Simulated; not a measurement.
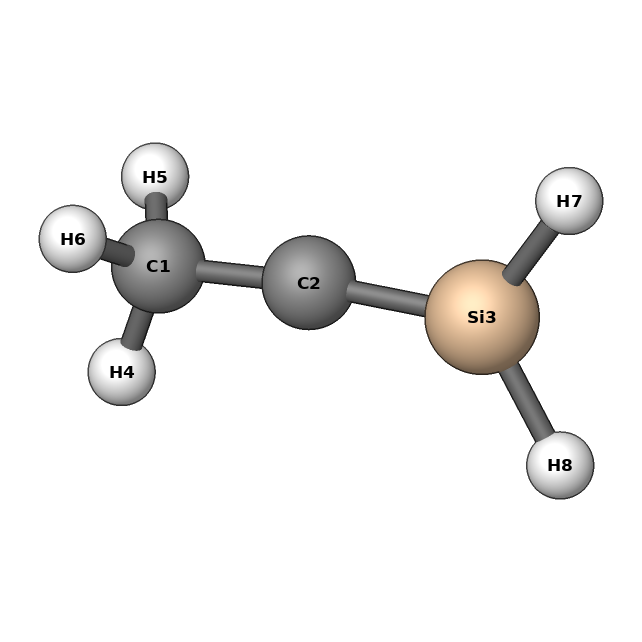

The questions are on Mulliken charges. The species is neutral and a spin doublet. The computed structure is the end point of a PBE0-D4/def2-TZVP optimisation. No frequency run is at hand to confirm it as a minimum. Method: UKS PBE0-D4/def2-TZVP.

List the Mulliken charges.

```csv
atom,value (e)
C1,−0.36
C2,−0.19
Si3,0.11
H4,0.14
H5,0.15
H6,0.15
H7,0.00
H8,0.00
```

Mulliken values depend strongly on the basis set and can even reverse the polarity of a bond.

Time and hardware: the PBE0-D4/def2-TZVP relaxation behind this (8 atoms in its input) took 43 s of wall time on 2 threads of Arm Neoverse V2. The host was shared, and the program was a development build.
